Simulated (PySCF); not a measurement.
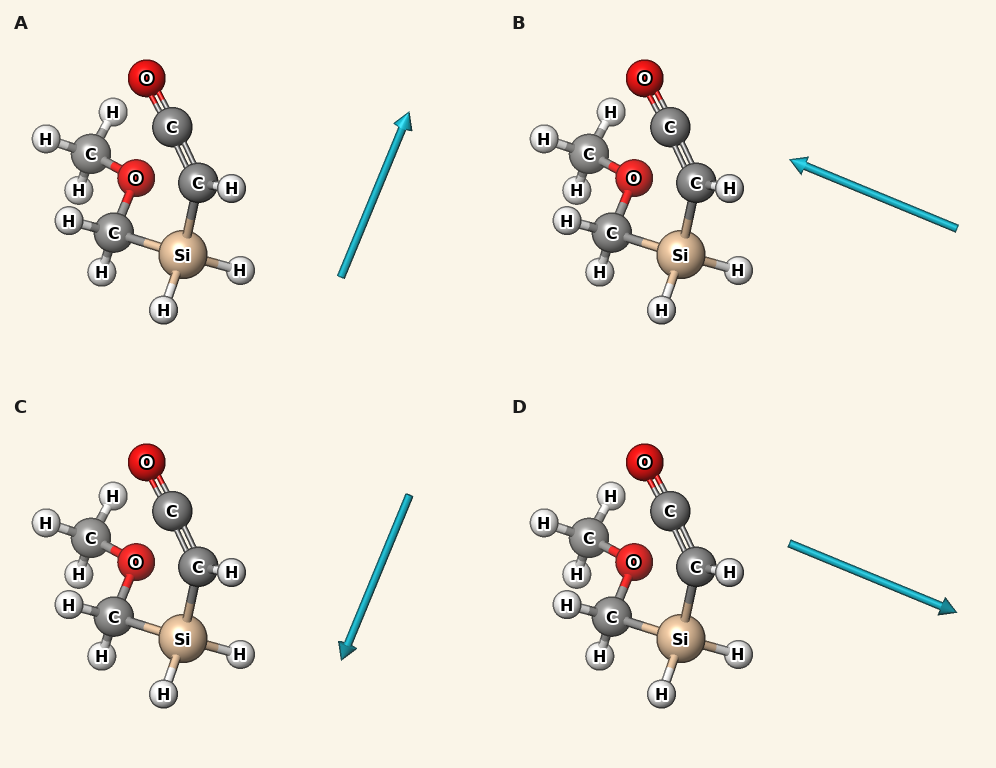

The same molecule four times, each with an arrow. Computed geometry: GFN2-xTB optimisation. No frequency run is at hand to confirm it as a minimum. Method: B3LYP/pcJ-1, gas phase (PySCF 2.14.0).

### Which arrow points along the dipole moment, from the negative to the positive end?

C. The dipole moment is 1.68 D.

The geometry is semi-empirical. Around Si such bond lengths and angles can be off by a tenth of an ångström or more and by several degrees, and values that hang on the shape move with them.

Cost: the B3LYP/pcJ-1 indirect spin-spin coupling run behind this (15 atoms in its input) needed 1.9 min on one thread of Arm Neoverse N1, with a peak memory of 1.1 GiB. The host was shared with other jobs.
